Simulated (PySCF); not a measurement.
# C5H10FNSi: what the fields show

Input

```
{"job": {"kind": "uv", "xc": "PBE0", "basis": "def2-SVPD", "nstates": 8, "ntriplets": 3}, "charge": 0, "multiplicity": 1}
N     -1.733604     2.127459    -0.638587
C     -1.568185     0.886140    -0.600100
C     -0.656194     0.095360     0.297473
C     -1.384752    -1.124688     0.854908
F     -0.578174    -1.797840     1.742234
C      0.549944    -0.322363    -0.525570
C      1.670024     0.707848    -0.722707
Si     2.191148    -0.789981     0.296082
H     -1.211490     2.653035     0.063005
H     -2.106920     0.305335    -1.345261
H     -0.323222     0.717803     1.135938
H     -2.286866    -0.837186     1.405457
H     -1.639494    -1.833831     0.060831
H      0.255656    -0.842143    -1.432816
H      2.011504     0.841969    -1.739533
H      1.518153     1.662273    -0.236700
H      2.979140    -1.817163    -0.356973
H      2.304573    -0.625709     1.730661
```

Launched as:

```sh
OMP_NUM_THREADS=1 python probes_run.py task.json out
```

Geometry: GFN2-xTB.

All numbers below come from PBE0/def2-SVPD, SCF density, gas phase in PySCF 2.14.0.

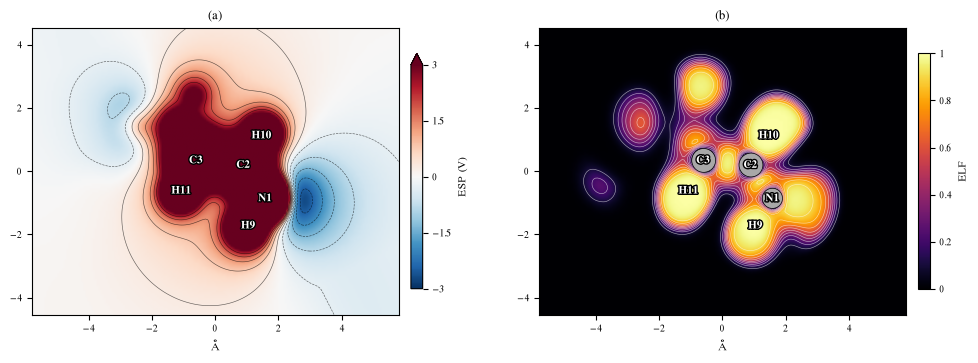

Figure 1. (a) electrostatic potential; (b) electron localisation function on the plane of atoms C2, N1 and H9. Grey discs cover the atomic cores in the ELF map.

What do the fields say about this system?

The section cuts through N, C and H sites.
C–N (1.25 Å): the ELF peaks at about 0.90 between the atoms; a short, multiple covalent bond.
C–C (1.50 Å): the ELF peaks at about 0.95 between the atoms, as expected for a covalent bond.
N–H (1.02 Å): the ELF climbs to about 1 towards the hydrogen, as it does in any bond to H; an ordinary covalent bond to hydrogen.
C–H (1.09 Å): the ELF climbs to about 1 towards the hydrogen: a covalent bond by its length.
The ELF also peaks beside N1, away from the bonds: lone-pair regions.
In this plane, outside the dense part of the molecule, the potential is most negative (−2.7 V) near N1.

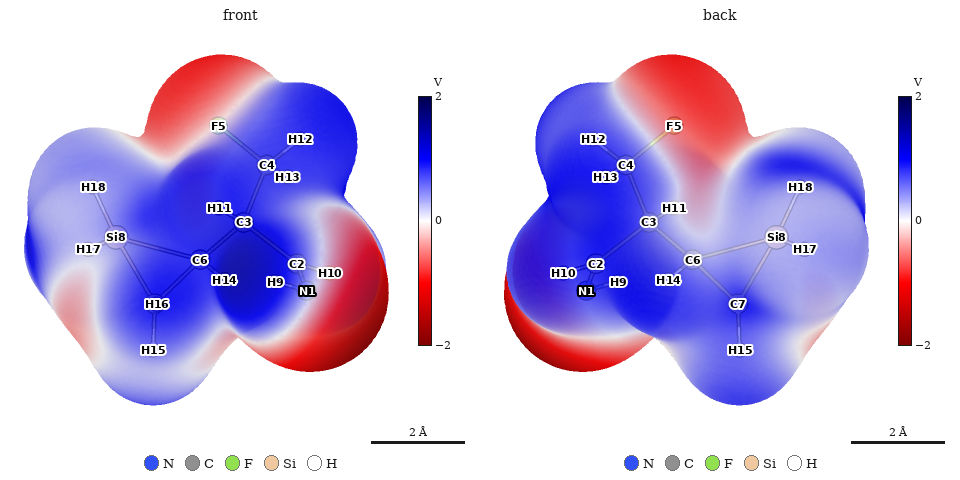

Figure 2. The electrostatic potential painted on the density surface at 0.002 e/bohr³, seen from the front and from behind; the colour scale runs from red (negative) to blue (positive).

Which sites attract a positive test charge, and which a negative one?

A positive charge is drawn to the negative regions and a negative charge to the positive ones. The most negative region (about −1.9 V) lies over N1, the most positive (about +1.5 V) over H9. N1 is a likely acceptor of a hydrogen bond.

What dipole moment does the calculation give?

Its dipole moment is 1.19 D.

The TDDFT PBE0/def2-SVPD run behind this (18 atoms in its input) took 1.7 min on one thread of Arm Neoverse N1, with a peak memory of 0.97 GiB. The host was shared, so the time is rough.
